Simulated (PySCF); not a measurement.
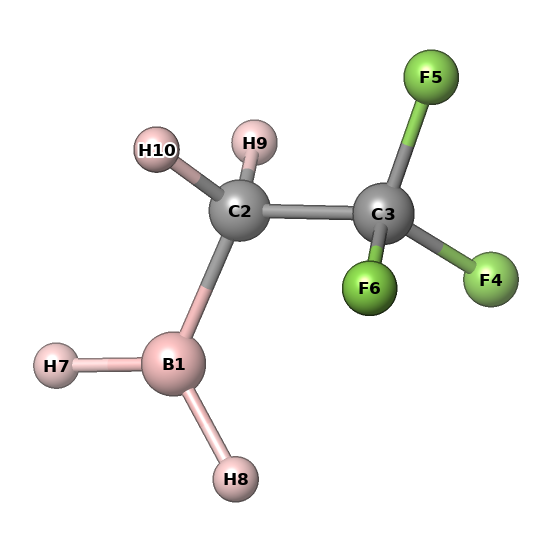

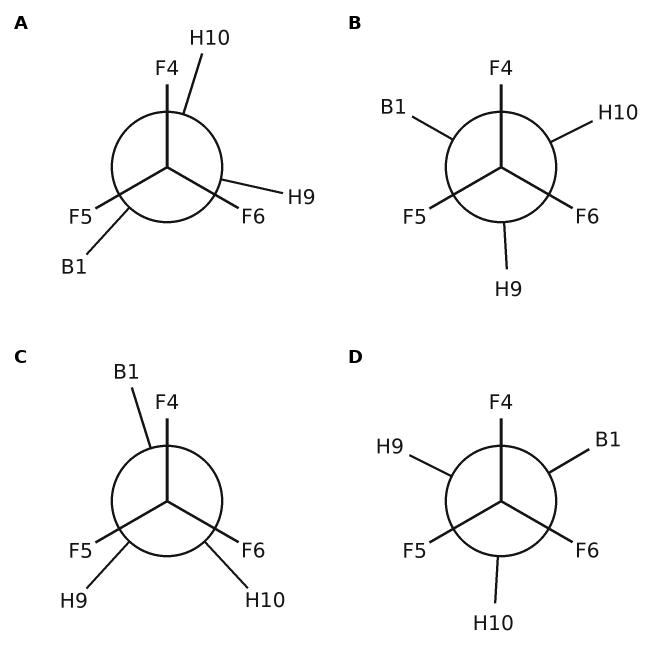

Depth is shown by fading: the farther an atom, the more it takes the colour of the background. Bonds that would overlap in a projection are set slightly apart. Computed geometry: PBE0-D3(BJ)/def2-SVP optimisation. No frequency run is at hand to confirm it as a minimum.

Question: Which Newman projection shows the view along C3–C2, with C3 in front?

Answer: D. The torsion angle F4–C3–C2–B1 is 60°, synclinal (gauche).

Run time: the PBE0-D3(BJ)/def2-SVP geometry optimisation behind this took 36 s of wall time on one thread of Intel Xeon Platinum 8488C. Shared host.
